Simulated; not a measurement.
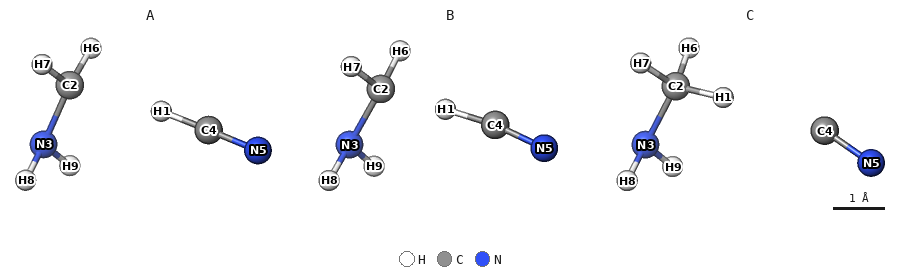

3 geometries from one relaxation of C$_{2}$H$_{5}$N$_{2}$ (multiplicity 2), in shuffled order. A ball-and-stick model, seen at a tilt.

The run was meant to prepare an end point of a later path (reaction) calculation, from a guessed geometry; whether the relaxed structure still is that end point isn't judged here.

Computed with UKS PBE/def2-SVP. (collinear spin; force threshold 0.03 eV/Å; at most 50 steps)

Put them in the order of the run, from the start to the converged end.

Answer. C, B, A. They are steps 0, 4, 20, at +104.1 kJ/mol, +26.4 kJ/mol relative to the last. After 18 accepted moves (20 points after the start) the energy has fallen by 104.1 kJ/mol. The largest force component goes from 1.2 to 0.014 eV/Å. The line search rejected the trial steps at points 6, 11 of the run, counted from 0. The atom that moves furthest after the best rigid fit is H1 (0.88 Å). By element the largest moves are H 0.88 Å, C 0.37 Å, N 0.37 Å. Near-neighbour distances that change, for instance: H1–C4 2.356 → 1.116 Å, H1–C2 1.103 → 2.124 Å, C2–N3 1.430 → 1.389 Å, C4–N5 1.183 → 1.169 Å. New bonds form, among them: H1–C4 (2.36 → 1.12 Å). Bonds break, among them: H1–C2 (1.10 → 2.12 Å). Among the angles between lasting bonds that change: H6–C2–H7 108.9° → 117.0°, N3–C2–H6 110.6° → 116.0°. The run took 28 s on 2 threads of AMD EPYC 7B13 (Zen 3), with other jobs on the host, peak memory 0.19 GiB.

Limits of the set-up: the start holds two separate molecules, 2.4 Å apart at their closest, whose relative position is a soft coordinate and is computed without a dispersion correction.
